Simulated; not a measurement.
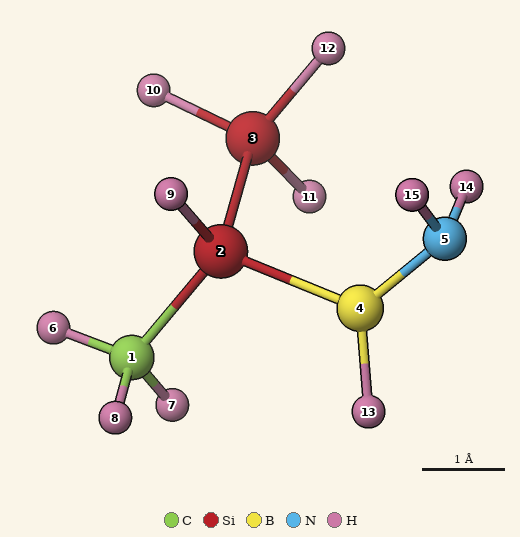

*The input geometry (ball-and-stick view, seen at a tilt; atoms are numbered from 1 in the order of the input).*

## Geometry relaxation, with input and output: CH₁₀BNSi₂ (part 1 of 2)

- system: CH₁₀BNSi₂
- method: UKS PBE-D4/STO-3G

It belongs to a series of runs on one base structure; here: start relaxed. Figures and captions count atoms from 1; the log counts them from 0 in places.

### Input
```yaml
crystal:
  periodic: [false, false, false]
  atoms:
    - { symbol: C, position_ang: [-1.9589, -0.1653, -0.7795] }
    - { symbol: Si, position_ang: [-0.1619, 0.0287, -0.5905] }
    - { symbol: Si, position_ang: [0.6071, -1.8307, 0.33] }
    - { symbol: B, position_ang: [0.3246, 1.5596, 0.5496] }
    - { symbol: "N", position_ang: [1.6951, 1.8935, 0.8656] }
    - { symbol: H, position_ang: [-2.2373, -0.9725, -1.444] }
    - { symbol: H, position_ang: [-2.4504, -0.2672, 0.2066] }
    - { symbol: H, position_ang: [-2.3677, 0.8225, -1.2611] }
    - { symbol: H, position_ang: [0.4699, 0.2446, -1.8639] }
    - { symbol: H, position_ang: [0.3316, -2.98, -0.4956] }
    - { symbol: H, position_ang: [0.004, -2.0202, 1.682] }
    - { symbol: H, position_ang: [2.1157, -1.7028, 0.5203] }
    - { symbol: H, position_ang: [-0.6779, 2.2305, 0.9755] }
    - { symbol: H, position_ang: [2.0952, 1.0739, 1.3537] }
    - { symbol: H, position_ang: [2.189, 2.0346, -0.0193] }
magnetization:
  spin_polarized: true
basis:
  gaussian: { orbitals: STO-3G }
hamiltonian:
  xc: pbe
  dispersion: d4
relax:
  f_tol: 0.02
  max_steps: 40
```

Launched with:
```bash
dft run input.yaml --threads 1 --pin off --max-ram 2048MiB --backend cpu --events-out ev --progress --plain --runs-dir out
```

### Log
```
The last accepted step is kept in [file] (removed where the run ends without a failure and the disk answers)
Engine: dft, x86_64-unknown-linux-gnu
Functional definition: PBE
  parameter kappa = 0.804
  parameter beta = 0.06672455060314922
  exchange = pbe_x(kappa = kappa, mu = beta*pi^2/3)
  correlation = pbe_c(beta = beta)
595 factors; integrals over basis functions are off by at most 2.3e-5 eV
mean field evaluation 1: about -18881.4451 eV, gradient 1.8e1 eV
mean field evaluation 2: about -18846.8441 eV, gradient 5.9e1 eV
mean field evaluation 4: about -18883.4435 eV, gradient 4.5e0 eV
mean field evaluation 8: about -18883.4579 eV, gradient 1.3e-1 eV
mean field evaluation 16: about -18883.4581 eV, gradient 1.9e-5 eV
mean field -18883.45811067 eV, -693.9542858997 hartree, gradient 1.9e-5 eV, S^2 0.000000; 1 other end points of the search recorded, 0 dependent functions left out
the calculation of the forces begins
reference -18883.45813823 eV, -693.9542869122 hartree; 28, 28 occupied and 15, 15 virtual orbitals, 595 factors
relax step   1: F+E_penalty+E_count = -18883.80307861 eV  Δ(F+E_penalty+E_count) = +0.000e0 eV  max|allowed force component| = 3.263e0 eV/Å  Δτ_max = 0.0000 Å  (36 SCF iters, accepted)
these checks for a lower state are left out or cut short: starts, cluster_reference, orbital_swaps, neighbouring_geometries, increment
595 factors; integrals over basis functions are off by at most 2.2e-5 eV
mean field -18884.09399291 eV, -693.9776541408 hartree, gradient 1.4e-5 eV, S^2 0.000000; 0 other end points of the search recorded, 0 dependent functions left out
[... from here on the field's lines of each further geometry are left out, up to the last ...]
relax step   2: F+E_penalty+E_count = -18884.42574199 eV  Δ(F+E_penalty+E_count) = -6.227e-1 eV  max|allowed force component| = 8.712e-1 eV/Å  Δτ_max = 0.1931 Å  (29 SCF iters, accepted)
relax step   3: F+E_penalty+E_count = -18884.73138863 eV  Δ(F+E_penalty+E_count) = -3.056e-1 eV  max|allowed force component| = 1.201e0 eV/Å  Δτ_max = 0.1901 Å  (30 SCF iters, accepted)
relax step   4: F+E_penalty+E_count = -18885.08140421 eV  Δ(F+E_penalty+E_count) = -3.500e-1 eV  max|allowed force component| = 2.414e0 eV/Å  Δτ_max = 0.1963 Å  (28 SCF iters, accepted)
relax step   5: F+E_penalty+E_count = -18885.45462875 eV  Δ(F+E_penalty+E_count) = -3.732e-1 eV  max|allowed force component| = 2.543e0 eV/Å  Δτ_max = 0.1949 Å  (26 SCF iters, accepted)
relax step   6: F+E_penalty+E_count = -18885.80064709 eV  Δ(F+E_penalty+E_count) = -3.460e-1 eV  max|allowed force component| = 1.802e0 eV/Å  Δτ_max = 0.1997 Å  (27 SCF iters, accepted)
relax step   7: F+E_penalty+E_count = -18886.09729641 eV  Δ(F+E_penalty+E_count) = -2.966e-1 eV  max|allowed force component| = 2.020e0 eV/Å  Δτ_max = 0.1947 Å  (26 SCF iters, accepted)
relax step   8: F+E_penalty+E_count = -18886.27243476 eV  Δ(F+E_penalty+E_count) = -1.751e-1 eV  max|allowed force component| = 1.084e0 eV/Å  Δτ_max = 0.2000 Å  (25 SCF iters, accepted)
relax step   9: F+E_penalty+E_count = -18886.37419532 eV  Δ(F+E_penalty+E_count) = -1.018e-1 eV  max|allowed force component| = 5.309e-1 eV/Å  Δτ_max = 0.2000 Å  (25 SCF iters, accepted)
relax step  10: F+E_penalty+E_count = -18886.37491529 eV  Δ(F+E_penalty+E_count) = -7.200e-4 eV  max|allowed force component| = 5.455e-1 eV/Å  Δτ_max = 0.2000 Å  (29 SCF iters, accepted)
relax step  11: F+E_penalty+E_count = -18886.37558981 eV  Δ(F+E_penalty+E_count) = -6.745e-4 eV  max|allowed force component| = 3.459e-1 eV/Å  Δτ_max = 0.1676 Å  (26 SCF iters, accepted)
relax step  12: F+E_penalty+E_count = -18886.41909821 eV  Δ(F+E_penalty+E_count) = -4.351e-2 eV  max|allowed force component| = 1.541e-1 eV/Å  Δτ_max = 0.1080 Å  (25 SCF iters, accepted)
relax step  13: F+E_penalty+E_count = -18886.42565359 eV  Δ(F+E_penalty+E_count) = -6.555e-3 eV  max|allowed force component| = 7.647e-2 eV/Å  Δτ_max = 0.0997 Å  (25 SCF iters, accepted)
relax step  14: F+E_penalty+E_count = -18886.42873844 eV  Δ(F+E_penalty+E_count) = -3.085e-3 eV  max|allowed force component| = 4.166e-2 eV/Å  Δτ_max = 0.1104 Å  (25 SCF iters, accepted)
relax step  15: F+E_penalty+E_count = -18886.42571939 eV  Δ(F+E_penalty+E_count) = +3.019e-3 eV  max|allowed force component| = 3.556e-1 eV/Å  Δτ_max = 0.1954 Å  (25 SCF iters, rejected (line search))
relax step  16: F+E_penalty+E_count = -18886.42404604 eV  Δ(F+E_penalty+E_count) = +4.692e-3 eV  max|allowed force component| = 1.730e-1 eV/Å  Δτ_max = 0.0942 Å  (25 SCF iters, rejected (line search))
relax step  17: F+E_penalty+E_count = -18886.43005380 eV  Δ(F+E_penalty+E_count) = -1.315e-3 eV  max|allowed force component| = 1.834e-2 eV/Å  Δτ_max = 0.0471 Å  (25 SCF iters, accepted)
relax step  18: F+E_penalty+E_count = -18886.43220215 eV  Δ(F+E_penalty+E_count) = -2.148e-3 eV  max|allowed force component| = 6.901e-2 eV/Å  Δτ_max = 0.0975 Å  (25 SCF iters, accepted)
relax step  19: F+E_penalty+E_count = -18886.43193985 eV  Δ(F+E_penalty+E_count) = +2.623e-4 eV  max|allowed force component| = 2.572e-1 eV/Å  Δτ_max = 0.1467 Å  (24 SCF iters, rejected (line search))
relax step  20: F+E_penalty+E_count = -18886.42861439 eV  Δ(F+E_penalty+E_count) = +3.588e-3 eV  max|allowed force component| = 1.740e-1 eV/Å  Δτ_max = 0.0733 Å  (24 SCF iters, rejected (line search))
relax step  21: F+E_penalty+E_count = -18886.43320838 eV  Δ(F+E_penalty+E_count) = -1.006e-3 eV  max|allowed force component| = 1.673e-2 eV/Å  Δτ_max = 0.0358 Å  (25 SCF iters, accepted)
relax step  22: F+E_penalty+E_count = -18886.43485935 eV  Δ(F+E_penalty+E_count) = -1.651e-3 eV  max|allowed force component| = 2.527e-2 eV/Å  Δτ_max = 0.0733 Å  (25 SCF iters, accepted)
relax step  23: F+E_penalty+E_count = -18886.43619706 eV  Δ(F+E_penalty+E_count) = -1.338e-3 eV  max|allowed force component| = 1.012e-1 eV/Å  Δτ_max = 0.1095 Å  (25 SCF iters, accepted)
relax step  24: F+E_penalty+E_count = -18886.43692285 eV  Δ(F+E_penalty+E_count) = -7.258e-4 eV  max|allowed force component| = 1.508e-1 eV/Å  Δτ_max = 0.0905 Å  (25 SCF iters, accepted)
relax step  25: F+E_penalty+E_count = -18886.43810551 eV  Δ(F+E_penalty+E_count) = -1.183e-3 eV  max|allowed force component| = 7.318e-2 eV/Å  Δτ_max = 0.0234 Å  (22 SCF iters, accepted)
relax step  26: F+E_penalty+E_count = -18886.43845396 eV  Δ(F+E_penalty+E_count) = -3.485e-4 eV  max|allowed force component| = 4.992e-2 eV/Å  Δτ_max = 0.0438 Å  (25 SCF iters, accepted)
relax step  27: F+E_penalty+E_count = -18886.43913523 eV  Δ(F+E_penalty+E_count) = -6.813e-4 eV  max|allowed force component| = 3.776e-2 eV/Å  Δτ_max = 0.0451 Å  (25 SCF iters, accepted)
relax step  28: F+E_penalty+E_count = -18886.43929290 eV  Δ(F+E_penalty+E_count) = -1.577e-4 eV  max|allowed force component| = 4.404e-2 eV/Å  Δτ_max = 0.0698 Å  (25 SCF iters, accepted)
the calculation of the forces begins
reference -18886.11063901 eV, -694.0517645181 hartree; 28, 28 occupied and 15, 15 virtual orbitals, 595 factors
relax step  29: F+E_penalty+E_count = -18886.43942972 eV  Δ(F+E_penalty+E_count) = -1.368e-4 eV  max|allowed force component| = 1.504e-2 eV/Å  Δτ_max = 0.0040 Å  (18 SCF iters, accepted)
595 factors; integrals over basis functions are off by at most 3.7e-5 eV
mean field evaluation 224: about -18886.1106 eV, gradient 4.6e-2 eV
```

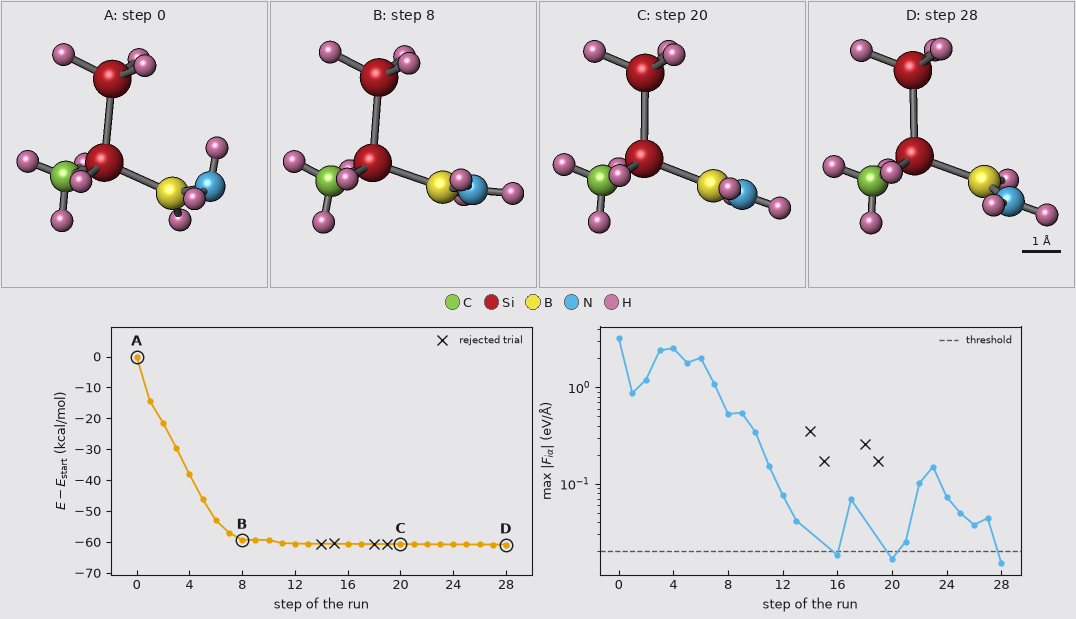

*Frames of the relaxation (ball-and-stick view, seen at a tilt) above the curves, on which the letters mark them (the first geometry is step 0 here and step 1 in the log).*

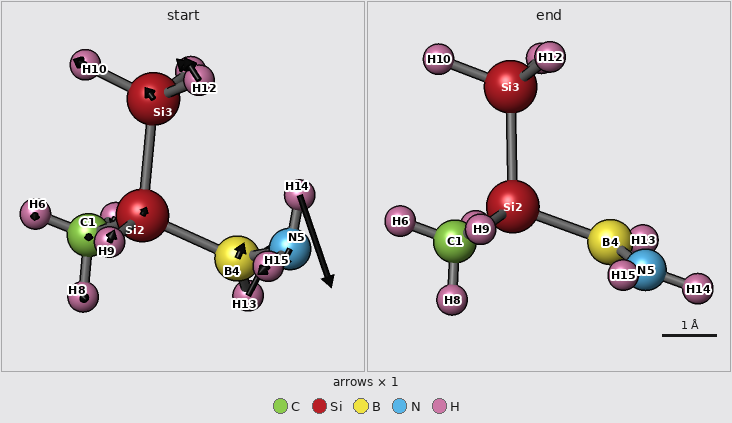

*Before (left) and after (right) the relaxation, at one scale (ball-and-stick view, seen at a tilt). The black arrows give the displacements, at true length.*

The largest move after the best rigid fit is that of H14, 1.87 Å. Largest moves by element: H 1.87 Å, N 0.44 Å, B 0.34 Å, Si 0.31 Å, C 0.15 Å. Distances before and after: B4–H13 1.279 → 1.180 Å, C1–Si2 1.817 → 1.893 Å, Si3–H12 1.526 → 1.456 Å, C1–H8 1.173 → 1.103 Å. Among the angles that change: B4–N5–H14 106.7° → 124.3°, B4–N5–H15 107.5° → 124.8°, Si2–B4–H13 114.0° → 122.4°. After 28 geometry steps the energy has fallen by 60.8 kcal/mol. Largest force component: 3.3 eV/Å at the start, 0.015 eV/Å at the end. The line search rejected the trial steps at points 14, 15, 18, 19 (counted from 0) and went back. (Atoms are counted from 1 in the order of the input.)

```
mean field -18886.11060937 eV, -694.0517634289 hartree, gradient 7.3e-5 eV, S^2 0.000000; 1 other end points of the search recorded, 0 dependent functions left out
the calculation of the forces begins
reference -18886.11063901 eV, -694.0517645181 hartree; 28, 28 occupied and 15, 15 virtual orbitals, 595 factors
Total energy: -18886.43945936 eV, -694.0638484431 hartree
Atom 0 at    -1.913129    -0.036395    -0.864901 Å, force     0.001944     0.003500     0.001117 eV/Å
Atom 1 at    -0.060784    -0.075063    -0.476634 Å, force    -0.004771    -0.005639     0.008018 eV/Å
Atom 2 at     0.482121    -2.121282     0.317322 Å, force     0.006806     0.004980     0.000814 eV/Å
Atom 3 at     0.447332     1.329766     0.796408 Å, force     0.002878     0.001237     0.001870 eV/Å
Atom 4 at     1.550049     2.144744     0.569841 Å, force    -0.008167     0.006658     0.014630 eV/Å
Atom 5 at    -2.194525    -0.831695    -1.575788 Å, force    -0.001249    -0.002453    -0.001547 eV/Å
Atom 6 at    -2.516131    -0.175402     0.048001 Å, force     0.000914     0.000233    -0.000042 eV/Å
Atom 7 at    -2.207158     0.928148    -1.312066 Å, force     0.001010     0.001588    -0.000304 eV/Å
Atom 8 at     0.647788     0.102974    -1.742689 Å, force     0.001369    -0.001703     0.000146 eV/Å
Atom 9 at     0.103586    -3.181936    -0.606343 Å, force     0.000395     0.000458    -0.000975 eV/Å
Atom 10 at    -0.173911    -2.403150     1.585960 Å, force     0.001059     0.001834    -0.004604 eV/Å
Atom 11 at     1.916083    -2.242146     0.541550 Å, force    -0.005148    -0.001460     0.000114 eV/Å
Atom 12 at    -0.143598     1.516486     1.800170 Å, force     0.013139     0.003089    -0.015038 eV/Å
Atom 13 at     1.872691     2.898359     1.225856 Å, force    -0.002449    -0.005547    -0.001941 eV/Å
Atom 14 at     2.167687     2.095794    -0.277289 Å, force    -0.007730    -0.006774    -0.002258 eV/Å
Dipole moment:     0.356520     0.390273    -0.052603 e Å
```

### Trajectory as extended XYZ (Å, eV, eV/Å), 15 of the 29 frames kept, from step=1 to step=29
```
15
Properties=species:S:1:pos:R:3:forces:R:3 step=1 energy=-18883.80308
C    -1.9589   -0.1653   -0.7795   -2.0000   2.9071  -0.8231
Si   -0.1619    0.0287   -0.5905    1.0195   0.3655   0.4494
Si    0.6071   -1.8307    0.3300    1.6447  -0.0833   1.2988
B     0.3246    1.5596    0.5496   -3.2632   0.5426   0.0473
N     1.6951    1.8935    0.8656   -0.6743   1.8400   1.7897
H    -2.2373   -0.9725   -1.4440   -0.3778  -0.7273  -0.3127
H    -2.4504   -0.2672    0.2066   -0.0774  -0.1691  -0.2845
H    -2.3677    0.8225   -1.2611    0.4791  -1.9332   0.9350
H     0.4699    0.2446   -1.8639    0.2034  -0.0972  -0.6036
H     0.3316   -2.9800   -0.4956   -0.0173  -0.3889  -0.0803
H     0.0040   -2.0202    1.6820    0.3441  -0.0156  -0.7884
H     2.1157   -1.7028    0.5203   -1.4327  -0.2838  -0.1425
H    -0.6779    2.2305    0.9755    1.7905  -0.8004  -0.3262
H     2.0952    1.0739    1.3537    1.0216  -0.8800   0.1625
H     2.1890    2.0346   -0.0193    1.3398  -0.2765  -1.3215
15
Properties=species:S:1:pos:R:3:forces:R:3 step=3 energy=-18884.73139
C    -2.0600   -0.0860   -0.8506   -0.1643  -0.5009   0.2078
Si   -0.1941    0.0280   -0.5879    0.3920   0.4258  -0.3422
Si    0.6762   -1.8691    0.3333   -0.5011  -0.0772  -0.0908
B     0.3095    1.5771    0.5634    0.0597   0.1042   0.0327
N     1.6970    2.0685    0.8389    0.3987  -0.8056  -1.2011
H    -2.3516   -0.9367   -1.4935    0.1140   0.0394   0.0184
H    -2.5901   -0.2158    0.1082    0.0515  -0.0284   0.0493
H    -2.4718    0.8194   -1.3069    0.0354   0.3399  -0.2015
H     0.4439    0.1371   -1.9049   -0.0736  -0.0152   0.0678
H     0.4220   -3.0719   -0.4537   -0.0406   0.1499  -0.0586
H     0.1108   -2.1220    1.6438   -0.0711   0.0103   0.1599
H     2.1059   -1.8038    0.5191    0.3297   0.1812  -0.0186
H    -0.5536    2.1607    1.1371    0.0504  -0.4233   0.4461
H     2.1538    1.3911    1.5516   -0.2852   0.9720  -0.0903
H     2.2800    1.8726   -0.0684   -0.2953  -0.3721   1.0214
```

Timing: the PBE-D4/STO-3G relaxation behind this (15 atoms in its input) took 79 s (wall time) on one thread of Intel Xeon 6975P-C (Granite Rapids). The host was shared, and the program was a development build.
